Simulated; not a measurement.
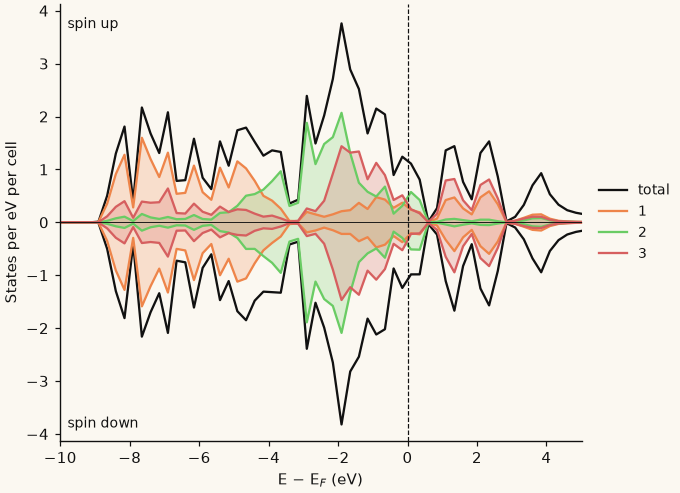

Density of states. Energies are counted from the Fermi level. The partial curves are projected on Löwdin-orthogonalised atomic shells. Spin-down states are drawn negative.

The material is CoPdO₂, space group P1, 4 atoms in the cell.

Method: DFT with r2SCAN, PAW plane waves, spin-polarised, 8×7×3 k mesh, 500 eV cutoff, Fermi-Dirac smearing of 0.015 eV.

The numbered curves are projections. Which is which? The candidates: Co, O, Pd.

1 is O; 2 is Pd; 3 is Co.

What is the density of states at the Fermi level?

It is a metal. The density of states at the Fermi level is about 2.3 per eV and cell (mean within 0.25 eV), or 0.57 per atom.

The cell is at 17 GPa in this functional.

Timing: the run behind this (4 atoms in its input) took 3.9 min on one thread (processor not recorded). The program was a development build.
